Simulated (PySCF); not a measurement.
# Atomic calculation, with input and output: Si⁻

- system: Si⁻, configuration 1s2 2s2 2p6 3s2 3p3, multiplicity 4.
- method: unrestricted PBE, ANO-RCC-VTZP, spin-free X2C-1e, Gaussian nucleus (PySCF)

Input file:
```python
from pyscf import gto, scf, dft, mp, cc
import basis_set_exchange as bse
mol = gto.M(atom="Si 0 0 0", charge=-1, spin=3, symmetry="D2h",
            basis=gto.basis.parse(bse.get_basis("ANO-RCC-VTZP", elements=["Si"], fmt="nwchem")),
            nucmod="G")
mf = dft.UKS(mol, xc="PBE").sfx2c1e()
mf.irrep_nelec = {'Ag': (3, 3), 'B1u': (2, 1), 'B2u': (2, 1), 'B3u': (2, 1)}
mf.kernel()
```

The script is an equivalent of what the driver set up; the driver started from orbitals of its own, so the log can be shorter than this script's would be, and it computed the properties (radii, ⟨L²⟩, response) afterwards. It held the occupations shell by shell, which the script's counts by irreducible representation don't always enforce.

Hardware: 1 CPU thread, shared host.

Output (extracts):
```
damping factor = 0
level_shift factor = 0
DIIS = <class 'pyscf.scf.diis.CDIIS'>
diis_start_cycle = 1
diis_space = 10
diis_damp = 0
SCF conv_tol = 1e-09
SCF conv_tol_grad = None
number electrons alpha = 9  beta = 6
XC functionals = PBE
    J. P. Perdew, K. Burke, and M. Ernzerhof.,  Phys. Rev. Lett. 77, 3865 (1996)
    J. P. Perdew, K. Burke, and M. Ernzerhof.,  Phys. Rev. Lett. 78, 1396 (1997)
    J. P. Perdew, K. Burke, and M. Ernzerhof.,  Phys. Rev. Lett. 77, 3865 (1996)
    J. P. Perdew, K. Burke, and M. Ernzerhof.,  Phys. Rev. Lett. 78, 1396 (1997)
cycle= 1 E= -289.886507875321  delta_E= -0.00442  |g|= 0.0209  |ddm|= 0.0785
cycle= 2 E= -289.886629519079  delta_E= -0.000122  |g|= 0.00617  |ddm|= 0.0339
cycle= 3 E= -289.886664360078  delta_E= -3.48e-05  |g|= 0.00344  |ddm|= 0.0189
cycle= 4 E= -289.886675569725  delta_E= -1.12e-05  |g|= 5.34e-05  |ddm|= 0.00611
cycle= 5 E= -289.886675572759  delta_E= -3.03e-09  |g|= 7.43e-07  |ddm|= 9.53e-05
cycle= 6 E= -289.88667557276  delta_E= -6.82e-13  |g|= 3.59e-08  |ddm|= 2.25e-06
converged SCF energy = -289.88667557276  <S^2> = 3.7503675  2S+1 = 4.0001837
```

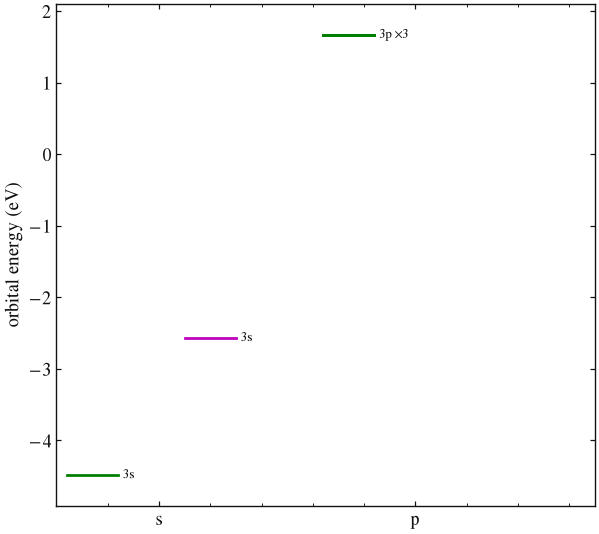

*Orbital energies of the mean field, from the top down to −4.48 eV, by angular momentum, α spin at the left of each column and β at the right; ×n counts the orbitals under one label.*

The highest filled orbital is 3p α at 1.67 eV, the lowest empty one p β at 3.49 eV. A filled level above zero isn't a property of the atom (see the remarks).

Results in brief:

- outcome: converged; a filled orbital lies above zero
- total energy: −289.886676 hartree
- ⟨S²⟩: 3.750
- SCF iterations: 6
- CPU time: 0.53 s (integrals apart)

Notes:

The highest filled orbital (3p, 1.67 eV) lies above zero. That is common for anions, where the functional's self-interaction leaves the outer electrons unbound; only the finite basis holds them, so such levels depend on it.
